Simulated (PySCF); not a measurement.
# CH2B2F4O: core binding energies at several levels of theory, part 3 of 4

PySCF 2.14.0. Atoms count from 0. Earlier steps stand in the parts before.

### 7 Core-electron binding energies: HF, X2C

The job: settings as JSON, then the geometry in Å.

```
{"job": {"kind": "xps", "xc": "HF"}, "charge": 0, "multiplicity": 1}
F     -0.346795    -1.442488     0.068183
C     -1.399521    -0.576635    -0.069126
O     -0.973806     0.728965    -0.139982
B      0.320153     1.131680    -0.078755
F      0.497956     2.441262    -0.192564
B      1.618894     0.031263     0.135068
F      2.052400    -0.306616     1.337278
F      2.269184    -0.491874    -0.890106
H     -2.056241    -0.699378     0.806991
H     -1.931677    -0.836943    -0.998042
```

Level: delta-SCF UKS HF, pcX-2 on the ionised atom, pcseg-1 elsewhere, spin-free X2C.

What it wrote:

```text
ground state, core basis on atom 0 (F), 153 functions
  cycle   1  E = -561.36874885  |g| = 9.58e-01
  cycle   2  E = -561.52188574  |g| = 5.38e-01
  cycle   3  E = -561.56869392  |g| = 7.32e-02
  cycle   4  E = -561.57026167  |g| = 1.80e-02
  cycle   5  E = -561.57037888  |g| = 4.04e-03
  cycle   6  E = -561.57038523  |g| = 1.33e-03
  cycle   7  E = -561.57038596  |g| = 4.57e-04
  E(ground) = -561.57038596 Eh
hole in F 1s of atom 0
  cycle   1  E = -535.21180378  |g| = 2.56e+00
  cycle   2  E = -535.87387290  |g| = 1.17e+00
  cycle   3  E = -536.09730961  |g| = 9.01e-02
  cycle   4  E = -536.09933346  |g| = 2.72e-02
  cycle   5  E = -536.09964127  |g| = 1.26e-02
  cycle   6  E = -536.09974429  |g| = 3.64e-03
  cycle   7  E = -536.09975542  |g| = 1.17e-03
  cycle   8  E = -536.09975665  |g| = 5.05e-04
  cycle   9  E = -536.09975695  |g| = 2.30e-04
  E(ion) = -536.09975695 Eh   <S^2> = 0.7616   hole on atom = 1.000   binding energy = 693.091 eV
ground state, core basis on atom 1 (C), 153 functions
  cycle   1  E = -561.52304980  |g| = 6.01e-02
  cycle   2  E = -561.52339278  |g| = 3.54e-02
  cycle   3  E = -561.52357836  |g| = 2.91e-03
  cycle   4  E = -561.52358056  |g| = 7.89e-04
  cycle   5  E = -561.52358074  |g| = 3.53e-04
  E(ground) = -561.52358074 Eh
hole in C 1s of atom 1
  cycle   1  E = -550.11089501  |g| = 1.48e+00
  cycle   2  E = -550.44494246  |g| = 7.82e-01
  cycle   3  E = -550.62633295  |g| = 1.56e-01
  cycle   4  E = -550.63491923  |g| = 4.45e-02
  cycle   5  E = -550.63598539  |g| = 1.97e-02
  cycle   6  E = -550.63665907  |g| = 1.27e-02
  cycle   7  E = -550.63712534  |g| = 6.07e-03
  cycle   8  E = -550.63721681  |g| = 3.03e-03
  cycle   9  E = -550.63723647  |g| = 1.42e-03
  cycle  10  E = -550.63724105  |g| = 6.92e-04
  cycle  11  E = -550.63724224  |g| = 2.95e-04
  E(ion) = -550.63724224 Eh   <S^2> = 0.8018   hole on atom = 1.000   binding energy = 296.232 eV
ground state, core basis on atom 2 (O), 153 functions
  cycle   1  E = -561.55063743  |g| = 3.74e-02
  cycle   2  E = -561.55075189  |g| = 7.28e-03
  cycle   3  E = -561.55075988  |g| = 4.43e-03
  cycle   4  E = -561.55076298  |g| = 5.73e-04
  cycle   5  E = -561.55076314  |g| = 1.97e-04
  E(ground) = -561.55076314 Eh
hole in O 1s of atom 2
  cycle   1  E = -540.92100209  |g| = 2.21e+00
  cycle   2  E = -541.44593904  |g| = 1.14e+00
  cycle   3  E = -541.71993575  |g| = 1.11e-01
  cycle   4  E = -541.72335258  |g| = 3.01e-02
  cycle   5  E = -541.72375064  |g| = 1.42e-02
  cycle   6  E = -541.72392533  |g| = 5.09e-03
  cycle   7  E = -541.72395378  |g| = 1.52e-03
  cycle   8  E = -541.72395642  |g| = 5.06e-04
  cycle   9  E = -541.72395672  |g| = 1.89e-04
  E(ion) = -541.72395672 Eh   <S^2> = 0.7673   hole on atom = 1.000   binding energy = 539.515 eV
ground state, core basis on atom 3 (B), 153 functions
  cycle   1  E = -561.52015554  |g| = 5.10e-02
  cycle   2  E = -561.52046675  |g| = 2.72e-02
  cycle   3  E = -561.52059064  |g| = 4.36e-03
  cycle   4  E = -561.52059448  |g| = 7.25e-04
  cycle   5  E = -561.52059461  |g| = 2.81e-04
  E(ground) = -561.52059461 Eh
hole in B 1s of atom 3
  cycle   1  E = -553.82151591  |g| = 1.15e+00
  cycle   2  E = -554.10553085  |g| = 4.61e-01
  cycle   3  E = -554.17566587  |g| = 1.63e-01
  cycle   4  E = -554.18489166  |g| = 3.46e-02
  cycle   5  E = -554.18558265  |g| = 1.36e-02
  cycle   6  E = -554.18585221  |g| = 9.05e-03
  cycle   7  E = -554.18601401  |g| = 5.93e-03
  cycle   8  E = -554.18613818  |g| = 4.02e-03
  cycle   9  E = -554.18621097  |g| = 2.80e-03
  cycle  10  E = -554.18626031  |g| = 1.82e-03
  cycle  11  E = -554.18628440  |g| = 7.80e-04
  cycle  12  E = -554.18628715  |g| = 3.80e-04
  E(ion) = -554.18628715 Eh   <S^2> = 0.7941   hole on atom = 1.000   binding energy = 199.577 eV
ground state, core basis on atom 4 (F), 153 functions
  cycle   1  E = -561.57204051  |g| = 3.85e-02
  cycle   2  E = -561.57213647  |g| = 7.91e-03
  cycle   3  E = -561.57214445  |g| = 4.32e-03
  cycle   4  E = -561.57214716  |g| = 5.46e-04
  cycle   5  E = -561.57214728  |g| = 1.66e-04
  E(ground) = -561.57214728 Eh
hole in F 1s of atom 4
  cycle   1  E = -535.23998807  |g| = 2.56e+00
  cycle   2  E = -535.90938024  |g| = 1.13e+00
  cycle   3  E = -536.11420013  |g| = 8.09e-02
  cycle   4  E = -536.11581106  |g| = 2.18e-02
  cycle   5  E = -536.11601382  |g| = 1.17e-02
  cycle   6  E = -536.11609192  |g| = 3.32e-03
  cycle   7  E = -536.11609978  |g| = 7.14e-04
  cycle   8  E = -536.11610026  |g| = 3.41e-04
  E(ion) = -536.11610026 Eh   <S^2> = 0.7604   hole on atom = 1.000   binding energy = 692.694 eV
ground state, core basis on atom 5 (B), 153 functions
  cycle   1  E = -561.52200499  |g| = 6.94e-02
  cycle   2  E = -561.52252675  |g| = 3.96e-02
  cycle   3  E = -561.52275877  |g| = 3.95e-03
  cycle   4  E = -561.52276217  |g| = 6.50e-04
  cycle   5  E = -561.52276229  |g| = 3.14e-04
  E(ground) = -561.52276229 Eh
hole in B 1s of atom 5
  cycle   1  E = -553.80579388  |g| = 1.14e+00
  cycle   2  E = -554.08983911  |g| = 4.25e-01
  cycle   3  E = -554.14448654  |g| = 1.68e-01
  cycle   4  E = -554.15354176  |g| = 2.82e-02
  cycle   5  E = -554.15409356  |g| = 1.17e-02
  cycle   6  E = -554.15429859  |g| = 5.32e-03
  cycle   7  E = -554.15434834  |g| = 2.76e-03
  cycle   8  E = -554.15435850  |g| = 1.18e-03
  cycle   9  E = -554.15436112  |g| = 3.94e-04
  E(ion) = -554.15436112 Eh   <S^2> = 0.7690   hole on atom = 1.000   binding energy = 200.504 eV
ground state, core basis on atom 6 (F), 153 functions
  cycle   1  E = -561.57230817  |g| = 3.86e-02
  cycle   2  E = -561.57239953  |g| = 8.82e-03
  cycle   3  E = -561.57240920  |g| = 4.58e-03
  cycle   4  E = -561.57241229  |g| = 5.59e-04
  cycle   5  E = -561.57241244  |g| = 1.51e-04
  E(ground) = -561.57241244 Eh
hole in F 1s of atom 6
  cycle   1  E = -535.23566430  |g| = 2.56e+00
  cycle   2  E = -535.90006859  |g| = 1.13e+00
  cycle   3  E = -536.10497223  |g| = 8.24e-02
  cycle   4  E = -536.10659600  |g| = 2.22e-02
  cycle   5  E = -536.10679864  |g| = 1.15e-02
  cycle   6  E = -536.10687250  |g| = 3.03e-03
  cycle   7  E = -536.10687936  |g| = 6.17e-04
  cycle   8  E = -536.10687977  |g| = 2.54e-04
  E(ion) = -536.10687977 Eh   <S^2> = 0.7605   hole on atom = 1.000   binding energy = 692.952 eV
```

It took 40 s on 1 thread of Arm Neoverse V1, shared host; peak memory 0.52 GiB.

The holes in one table. −ε is the ground-state orbital energy:

| hole | stands for | environment | ΔSCF (eV) | −ε (eV) | ⟨S²⟩ |
| --- | --- | --- | --- | --- | --- |
| F1s on F0 | F0 | fluorine on an sp3 carbon | 693.09 | 717.2 | 0.762 |
| C1s on C1 | C1 | sp3 CH2 bonded to F and O | 296.23 | 310.6 | 0.802 |
| O1s on O2 | O2 | oxygen bonded to C, B | 539.51 | 561.4 | 0.767 |
| B1s on B3 | B3 | boron bonded to B, F, O | 199.58 | 209.5 | 0.794 |
| F1s on F4 | F4 | fluorine bonded to B | 692.69 | 716.5 | 0.760 |
| B1s on B5 | B5 | boron bonded to B, 2 F | 200.50 | 210.0 | 0.769 |
| F1s on F6 | F6, F7 | fluorine bonded to B | 692.95 | 716.7 | 0.760 |

Each hole run stands for the others of its class of like atoms.

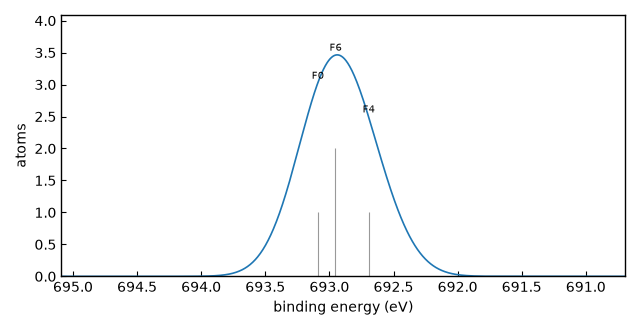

The F1s photoelectron lines, weighted by the number of atoms. Lines are broadened to a width of 0.60 eV (Gaussian).

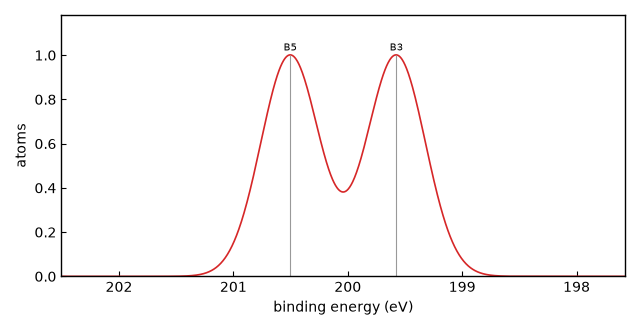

The B1s photoelectron lines, weighted by the number of atoms. Lines are broadened to a width of 0.60 eV (Gaussian).

### 8 X-ray photoelectron lines: SCAN, X2C

Same as in step 7 but for these lines:

```diff
@@ -1,2 +1,2 @@
-{"job": {"kind": "xps", "xc": "HF"}, "charge": 0, "multiplicity": 1}
+{"job": {"kind": "xps", "basis": "pcX-1"}, "charge": 0, "multiplicity": 1}
 F     -0.346795    -1.442488     0.068183
```

With the program's defaults for keys left out, this is: delta-SCF UKS SCAN, pcX-1 on the ionised atom, pcseg-1 elsewhere, spin-free X2C.

What it wrote:

```text
ground state, core basis on atom 0 (F), 132 functions
  cycle   1  E = -563.82833189  |g| = 9.51e-01
  cycle   2  E = -563.53931349  |g| = 1.64e+00
  cycle   3  E = -563.96595987  |g| = 8.38e-02
  cycle   4  E = -563.96694892  |g| = 5.59e-02
  cycle   5  E = -563.96739521  |g| = 1.17e-02
  cycle   6  E = -563.96741274  |g| = 4.87e-03
  cycle   7  E = -563.96741746  |g| = 2.17e-03
  cycle   8  E = -563.96741825  |g| = 3.98e-04
  E(ground) = -563.95942594 Eh
hole in F 1s of atom 0
  cycle   1  E = -537.58525575  |g| = 2.57e+00
  cycle   2  E = -537.22113896  |g| = 2.26e+00
  cycle   3  E = -538.29051729  |g| = 6.61e-01
  cycle   4  E = -538.37792817  |g| = 4.57e-01
  cycle   5  E = -538.45372505  |g| = 8.76e-02
  cycle   6  E = -538.45605966  |g| = 4.60e-02
  cycle   7  E = -538.45675896  |g| = 1.31e-02
  cycle   8  E = -538.45681966  |g| = 2.37e-03
  cycle   9  E = -538.45682237  |g| = 4.79e-04
  E(ion) = -538.45604691 Eh   <S^2> = 0.7567   hole on atom = 1.000   binding energy = 693.982 eV
ground state, core basis on atom 1 (C), 132 functions
  cycle   1  E = -563.96796580  |g| = 3.66e-02
  cycle   2  E = -563.96783903  |g| = 4.24e-02
  cycle   3  E = -563.96819492  |g| = 5.56e-03
  cycle   4  E = -563.96819594  |g| = 4.57e-03
  cycle   5  E = -563.96820210  |g| = 5.81e-04
  cycle   6  E = -563.96820109  |g| = 2.36e-04
  E(ground) = -563.95771746 Eh
hole in C 1s of atom 1
  cycle   1  E = -552.56094933  |g| = 1.49e+00
  cycle   2  E = -549.19923597  |g| = 2.83e+00
  cycle   3  E = -552.78274296  |g| = 8.95e-01
  cycle   4  E = -553.01331855  |g| = 4.80e-01
  cycle   5  E = -553.08670028  |g| = 1.33e-01
  cycle   6  E = -553.09247235  |g| = 3.84e-02
  cycle   7  E = -553.09282438  |g| = 2.24e-02
  cycle   8  E = -553.09300964  |g| = 4.68e-03
  cycle   9  E = -553.09302583  |g| = 1.61e-03
  cycle  10  E = -553.09302982  |g| = 1.02e-03
  cycle  11  E = -553.09302909  |g| = 6.49e-04
  cycle  12  E = -553.09303035  |g| = 1.95e-04
  E(ion) = -553.08393858 Eh   <S^2> = 0.7725   hole on atom = 1.000   binding energy = 295.891 eV
ground state, core basis on atom 2 (O), 132 functions
  cycle   1  E = -563.97264793  |g| = 4.25e-02
  cycle   2  E = -563.97232240  |g| = 5.49e-02
  cycle   3  E = -563.97296212  |g| = 1.34e-02
  cycle   4  E = -563.97298468  |g| = 6.48e-03
  cycle   5  E = -563.97299068  |g| = 1.13e-03
  cycle   6  E = -563.97299268  |g| = 2.56e-04
  E(ground) = -563.95973550 Eh
hole in O 1s of atom 2
  cycle   1  E = -543.31639864  |g| = 2.22e+00
  cycle   2  E = -542.72732891  |g| = 2.27e+00
  cycle   3  E = -543.99360865  |g| = 6.22e-01
  cycle   4  E = -544.05331538  |g| = 4.49e-01
  cycle   5  E = -544.11638381  |g| = 5.74e-02
  cycle   6  E = -544.11711452  |g| = 3.40e-02
  cycle   7  E = -544.11747763  |g| = 6.84e-03
  cycle   8  E = -544.11749291  |g| = 1.91e-03
  cycle   9  E = -544.11749578  |g| = 8.48e-04
  cycle  10  E = -544.11749601  |g| = 4.47e-04
  E(ion) = -544.10749438 Eh   <S^2> = 0.7612   hole on atom = 1.000   binding energy = 540.207 eV
ground state, core basis on atom 3 (B), 132 functions
  cycle   1  E = -563.97007702  |g| = 3.59e-02
  cycle   2  E = -563.96964596  |g| = 5.72e-02
  cycle   3  E = -563.97024256  |g| = 9.32e-03
  cycle   4  E = -563.97025426  |g| = 3.95e-03
  cycle   5  E = -563.97025834  |g| = 8.53e-04
  cycle   6  E = -563.97025905  |g| = 1.67e-04
  E(ground) = -563.96122073 Eh
hole in B 1s of atom 3
  cycle   1  E = -556.28360649  |g| = 1.16e+00
  cycle   2  E = -554.63015733  |g| = 1.94e+00
  cycle   3  E = -556.50472994  |g| = 5.82e-01
  cycle   4  E = -556.63735356  |g| = 2.54e-01
  cycle   5  E = -556.65459356  |g| = 1.38e-01
  cycle   6  E = -556.66037879  |g| = 4.53e-02
  cycle   7  E = -556.66103757  |g| = 2.50e-02
  cycle   8  E = -556.66126705  |g| = 1.15e-02
  cycle   9  E = -556.66134228  |g| = 4.96e-03
  cycle  10  E = -556.66136096  |g| = 2.47e-03
  cycle  11  E = -556.66136951  |g| = 8.55e-04
  cycle  12  E = -556.66137065  |g| = 1.42e-04
  E(ion) = -556.65404131 Eh   <S^2> = 0.7901   hole on atom = 1.000   binding energy = 198.838 eV
ground state, core basis on atom 4 (F), 132 functions
  cycle   1  E = -563.96672191  |g| = 3.51e-02
  cycle   2  E = -563.96671398  |g| = 1.72e-02
  cycle   3  E = -563.96672056  |g| = 1.48e-02
  cycle   4  E = -563.96674828  |g| = 1.72e-03
  cycle   5  E = -563.96675037  |g| = 3.62e-04
  E(ground) = -563.95966417 Eh
hole in F 1s of atom 4
  cycle   1  E = -537.60723031  |g| = 2.57e+00
  cycle   2  E = -537.55110464  |g| = 2.07e+00
  cycle   3  E = -538.39686044  |g| = 4.49e-01
  cycle   4  E = -538.37256557  |g| = 4.99e-01
  cycle   5  E = -538.47111038  |g| = 5.81e-02
  cycle   6  E = -538.47201917  |g| = 3.19e-02
  cycle   7  E = -538.47233963  |g| = 7.51e-03
  cycle   8  E = -538.47236051  |g| = 2.34e-03
  cycle   9  E = -538.47236333  |g| = 7.48e-04
  cycle  10  E = -538.47236210  |g| = 1.57e-04
  E(ion) = -538.47178503 Eh   <S^2> = 0.7560   hole on atom = 1.000   binding energy = 693.561 eV
ground state, core basis on atom 5 (B), 132 functions
  cycle   1  E = -563.96975247  |g| = 3.73e-02
  cycle   2  E = -563.96944002  |g| = 5.49e-02
  cycle   3  E = -563.96990872  |g| = 7.93e-03
  cycle   4  E = -563.96991773  |g| = 3.66e-03
  cycle   5  E = -563.96991902  |g| = 9.56e-04
  cycle   6  E = -563.96991982  |g| = 1.78e-04
  E(ground) = -563.96128970 Eh
hole in B 1s of atom 5
  cycle   1  E = -556.26618373  |g| = 1.16e+00
  cycle   2  E = -554.48337625  |g| = 1.89e+00
  cycle   3  E = -556.44760484  |g| = 6.02e-01
  cycle   4  E = -556.58752260  |g| = 3.12e-01
  cycle   5  E = -556.62062502  |g| = 1.40e-01
  cycle   6  E = -556.62670701  |g| = 5.74e-02
  cycle   7  E = -556.62770347  |g| = 1.83e-02
  cycle   8  E = -556.62780501  |g| = 7.67e-03
  cycle   9  E = -556.62782610  |g| = 2.87e-03
  cycle  10  E = -556.62782930  |g| = 1.34e-03
  cycle  11  E = -556.62783064  |g| = 7.28e-04
  cycle  12  E = -556.62782998  |g| = 4.48e-04
  E(ion) = -556.62212201 Eh   <S^2> = 0.7662   hole on atom = 1.000   binding energy = 199.709 eV
ground state, core basis on atom 6 (F), 132 functions
  cycle   1  E = -563.96659177  |g| = 3.66e-02
  cycle   2  E = -563.96656691  |g| = 2.29e-02
  cycle   3  E = -563.96658673  |g| = 1.80e-02
  cycle   4  E = -563.96663093  |g| = 2.18e-03
  cycle   5  E = -563.96663256  |g| = 6.46e-04
  cycle   6  E = -563.96663268  |g| = 1.31e-04
  E(ground) = -563.95939432 Eh
hole in F 1s of atom 6
  cycle   1  E = -537.60315081  |g| = 2.57e+00
  cycle   2  E = -537.57023452  |g| = 2.07e+00
  cycle   3  E = -538.39841702  |g| = 4.57e-01
  cycle   4  E = -538.39721029  |g| = 4.48e-01
  cycle   5  E = -538.46281508  |g| = 3.65e-02
  cycle   6  E = -538.46318288  |g| = 1.96e-02
  cycle   7  E = -538.46329028  |g| = 6.90e-03
  cycle   8  E = -538.46330555  |g| = 2.31e-03
  cycle   9  E = -538.46330674  |g| = 1.43e-03
  cycle  10  E = -538.46330791  |g| = 1.77e-04
  E(ion) = -538.46281846 Eh   <S^2> = 0.7560   hole on atom = 1.000   binding energy = 693.797 eV
```

Wall time 38 s (1 thread of Arm Neoverse V1, shared host); peak memory 0.52 GiB.

Binding energies by hole, beside the orbital energy of the ground state; the difference holds orbital relaxation and, for a density functional, its self-interaction error:

| hole | stands for | environment | ΔSCF (eV) | −ε (eV) | ⟨S²⟩ |
| --- | --- | --- | --- | --- | --- |
| F1s on F0 | F0 | fluorine on an sp3 carbon | 693.98 | 667.4 | 0.757 |
| C1s on C1 | C1 | sp3 CH2 bonded to F and O | 295.89 | 278.0 | 0.772 |
| O1s on O2 | O2 | oxygen bonded to C, B | 540.21 | 518.1 | 0.761 |
| B1s on B3 | B3 | boron bonded to B, F, O | 198.84 | 182.2 | 0.790 |
| F1s on F4 | F4 | fluorine bonded to B | 693.56 | 666.7 | 0.756 |
| B1s on B5 | B5 | boron bonded to B, 2 F | 199.71 | 182.7 | 0.766 |
| F1s on F6 | F6, F7 | fluorine bonded to B | 693.80 | 666.8 | 0.756 |

Each hole run stands for the others of its class of like atoms.

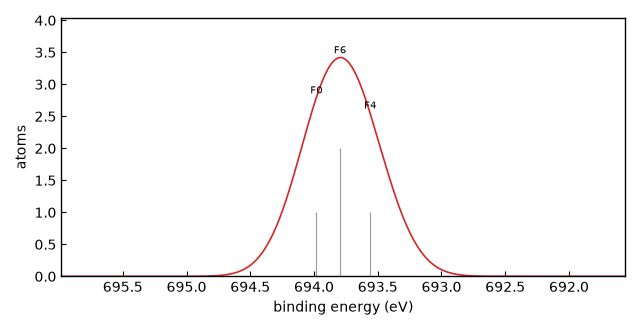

The F1s photoelectron lines, weighted by the number of atoms. Lines are broadened to a width of 0.60 eV (Gaussian).

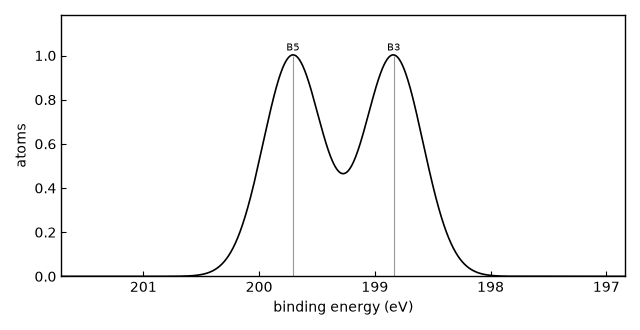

The B1s photoelectron lines, weighted by the number of atoms. Lines are broadened to a width of 0.60 eV (Gaussian).

[end of part 3 of 4]
